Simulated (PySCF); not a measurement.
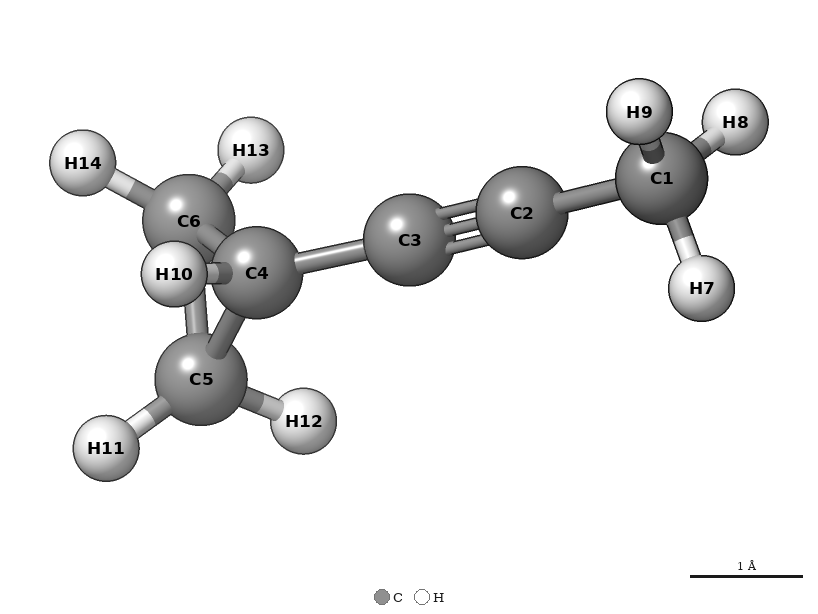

The view is orthographic, and the bar gives the scale. Geometry: a frame of a GFN2-xTB molecular-dynamics simulation, not a minimum.

Reconstruct the coordinates (Å) as seen: x to the right, y up, z towards the viewer, origin at the mean of the atomic positions.

```xyz
14
C6H8
C    2.57   0.63   1.75
C    1.32   0.32   0.95
C    0.32   0.08   0.30
C   -1.05  -0.21  -0.17
C   -1.54  -1.17  -1.24
C   -1.65   0.25  -1.49
H    2.93  -0.35   1.92
H    3.23   1.13   1.04
H    2.37   1.23   2.69
H   -1.78  -0.23   0.58
H   -2.39  -1.78  -0.93
H   -0.63  -1.54  -1.77
H   -1.10   0.88  -2.24
H   -2.60   0.77  -1.39
```

Time and hardware: the PBE0/pcSseg-1 NMR shielding run behind this (14 atoms in its input) took 20 s of wall time on one thread of Arm Neoverse N1, with a peak memory of 0.7 GiB. The host was shared with other jobs, which can slow a run.
